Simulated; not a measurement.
```yaml
crystal:
  periodic: [false, false, false]
  atoms:
    - {symbol: S, position_ang: [-1.161040, -0.108456, -0.417629]}
    - {symbol: B, position_ang: [0.421778, -0.267268, 0.158044]}
    - {symbol: Br, position_ang: [1.014491, -1.760521, 0.909157]}
    - {symbol: H, position_ang: [-1.181636, 1.305479, -0.873024]}
    - {symbol: H, position_ang: [1.253286, 0.822728, -0.000967]}
basis:
  gaussian: {orbitals: def2-TZVPP}
correlation: {method: ccsd_t}
output: {forces: true}
```

Geometry: atoms displaced at random (about 0.09 Å) from a stationary point of PBE0-D4.

What structure does this define?

Formula BBrH2S. As SMILES it reads `SBBr`. Among its groups: B–H bond. All atoms lie on one plane. Coordination: 1 S bent; 1 B trigonal planar.

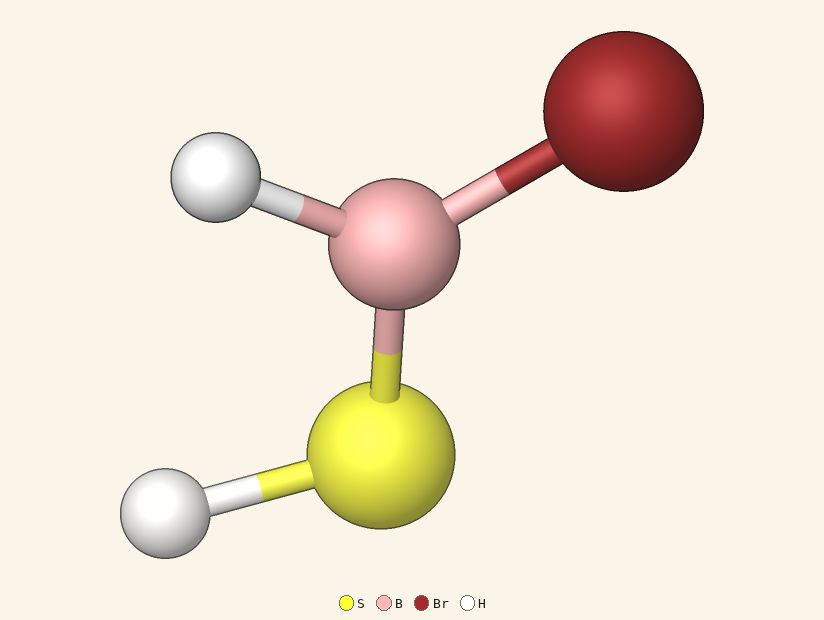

Simulated data, not a measurement (program: the program).

The CCSD(T)/def2-TZVPP run behind this (5 atoms in its input) took 3.4 min of wall time on 2 threads (processor not recorded). The program was a development build.
